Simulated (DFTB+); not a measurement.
Energy and gradient calculation, with input and output: C4H8 (charge +1)

- system: C4H8, charge +1, multiplicity 2
- method: DFTB2, U-SCC, dispersion D4 (DFTB+ 25.1)

The geometry comes from this level: GFN2-xTB.

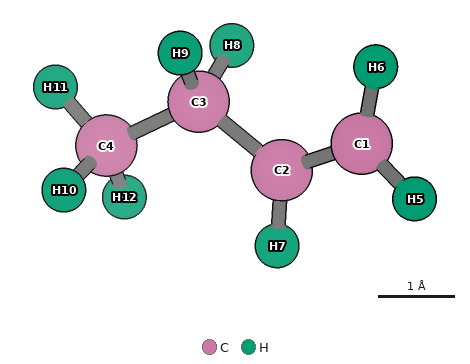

The structure as given in the input (ball-and-stick view, seen at a tilt; atoms are numbered from 1 in the order of the input). Bond lengths as drawn: C–C 1.35 to 1.50 Å and C–H 1.08 to 1.11 Å.

**Input (dftb_in.hsd)**
```
# DFTB2 energy and gradient
Geometry = GenFormat {
  <<< "geo.gen"
}
Hamiltonian = DFTB {
  SCC = Yes
  SlaterKosterFiles = Type2FileNames {
    Prefix = "slakos/"
    Separator = ""
    Suffix = ".spl"
    LowerCaseTypeName = Yes
  }
  MaxAngularMomentum = {
    C = "p"
    H = "s"
  }
  Charge = 1
  SCCTolerance = 1e-08
  MaxSCCIterations = 300
  Filling = Fermi {
    Temperature [Kelvin] = 300
  }
  SpinPolarisation = Colinear {
    UnpairedElectrons = 1
  }
  SpinConstants = {
    ShellResolvedSpin = No
    C = -0.023
    H = -0.072
  }
  Dispersion = DftD4 {
    s6 = 1.0
    s8 = 1.2916225
    s9 = 0.0
    a1 = 0.5965326
    a2 = 4.8778602
  }
}
Analysis = {
  PrintForces = Yes
}
Options = {
  WriteResultsTag = Yes
}
InputVersion = 25.1
```

**File geo.gen**
```
12 C
C H
   1  1     -1.722450      0.889670      0.765000
   2  1     -0.682380      0.619530     -0.059680
   3  1      0.224910     -0.514030      0.146860
   4  1      1.476090     -0.553690     -0.673850
   5  2     -2.256480      1.827140      0.709210
   6  2     -2.054190      0.195240      1.524840
   7  2     -0.483350      1.270530     -0.905310
   8  2     -0.396140     -1.405760     -0.092370
   9  2      0.430340     -0.693240      1.215610
  10  2      2.195900      0.199190     -0.328510
  11  2      1.980000     -1.514340     -0.578710
  12  2      1.287750     -0.320230     -1.723090
```

Launch command:
```bash
dftb+ > output.log
```

**What the program printed**
```
|  DFTB+ development version (commit: a23bfb2)

Reading input file 'dftb_in.hsd'
Parser version: 14

--------------------------------------------------------------------------------
Reading SK-files:
./slakos/cc.spl
./slakos/ch.spl
./slakos/hh.spl
Done.

Processed input in HSD format written to 'dftb_pin.hsd'

Starting initialization...
--------------------------------------------------------------------------------
WARNING!
-> Dipole printed for a charged system : origin dependent quantity
OpenMP threads:              1
Chosen random seed:          1380959
Current stacksize:           unlimited
Mode:                        Static calculation
Self consistent charges:     Yes
SCC-tolerance:                 0.100000E-07
Max. scc iterations:                    300
Shell resolved Hubbard:      No
Spin polarisation:           Yes
Nr. of up electrons:            12.000000
Nr. of down electrons:          11.000000
Periodic boundaries:         No
Electronic solver:           Relatively robust
Mixer:                       Broyden mixer
Mixing parameter:                  0.200000
Nr. of chrg. vec. in memory:            300
Max. SCC-cycles:                        300
Electronic temperature:              0.950045E-03 H      0.258520E-01 eV
Initial charges:             Set automatically (system chrg:   0.100E+01)
Included shells:             C:  s, p
                             H:  s
Using DFT-D4 dispersion corrections
Spin coupling constants:     C   1(s)-1(s):  -0.230000E-01
                             C   1(s)-2(p):  -0.230000E-01
                             C   2(p)-1(s):  -0.230000E-01
                             C   2(p)-2(p):  -0.230000E-01
                             H   1(s)-1(s):  -0.720000E-01
Extra options:
                             Mulliken analysis
                             Force calculation
Force type                   original

--------------------------------------------------------------------------------

***  Geometry step: 0

 iSCC Total electronic   Diff electronic      SCC error
    1   -0.96534347E+01    0.00000000E+00    0.59968150E+00
    2   -0.96103686E+01   -0.96534347E+01    0.31610385E+00
    3   -0.96665150E+01    0.43066037E-01    0.89408476E-01
    4   -0.96683136E+01   -0.56146366E-01    0.52161205E-01
    5   -0.96693616E+01   -0.17985488E-02    0.18342957E-01
    6   -0.96693923E+01   -0.10480019E-02    0.89344974E-02
    7   -0.96693988E+01   -0.30743234E-04    0.46268693E-02
    8   -0.96693990E+01   -0.65041614E-05    0.23199499E-02
    9   -0.96694004E+01   -0.17034479E-06    0.28963847E-03
   10   -0.96694005E+01   -0.14663957E-05    0.10340471E-03
   11   -0.96694005E+01   -0.19976062E-07    0.70597097E-04
   12   -0.96694005E+01   -0.60272676E-09    0.32895504E-04
   13   -0.96694005E+01   -0.53545790E-09    0.36787772E-05
   14   -0.96694005E+01   -0.12077273E-09    0.19008247E-05
   15   -0.96694005E+01   -0.57891469E-11    0.23058525E-05
   16   -0.96694005E+01    0.60396133E-12    0.67924764E-06
   17   -0.96694005E+01   -0.13180568E-11    0.68393962E-07
   18   -0.96694005E+01   -0.72830630E-13    0.27346697E-07
   19   -0.96694005E+01    0.17763568E-14    0.54974350E-08

Total Energy:                       -9.4974769092 H         -258.4395 eV
Extrapolated to 0K:                 -9.4974769094 H         -258.4395 eV
Total Mermin free energy:           -9.4974769095 H         -258.4395 eV
Force related energy:               -9.4974769095 H         -258.4395 eV

--------------------------------------------------------------------------------
--------------------------------------------------------------------------------
SCC                                    +       0.06 ( 84.8%)       0.25 ( 95.1%)
--------------------------------------------------------------------------------
Missing                                +       0.01 ( 15.2%)       0.01 (  4.9%)
Total                                  =       0.07 (100.0%)       0.26 (100.0%)
--------------------------------------------------------------------------------
```

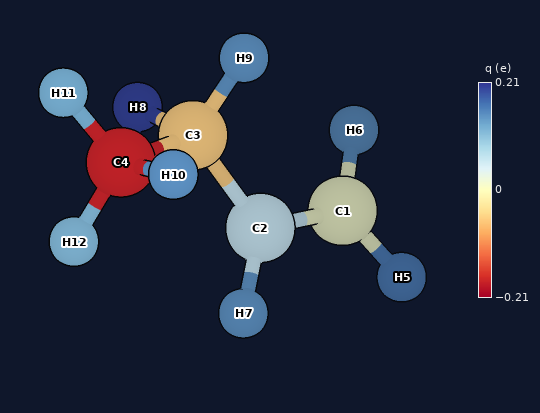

Mulliken charges, as the colour of each atom (ball-and-stick view, seen at a tilt; atoms are numbered from 1 in the order of the input). By element: C −0.18 to +0.06 and H +0.11 to +0.20 e.

**Key numbers**

| quantity | value |
| --- | --- |
| outcome | converged |
| total energy | −9.497477 hartree |
| dispersion energy | −0.002527 hartree |
| basis functions | 24 |
| largest force | 1.325 eV/Å |
| hardware | 1 thread of AMD EPYC (Zen 3), 189 GiB of memory available, shared host |
| peak memory | 0.066 GiB |

Timing: the DFTB+ run behind this (12 atoms in its input) took 0.47 s (wall time) on one thread of AMD EPYC (Zen 3). The machine was shared with other jobs, which can slow a run.
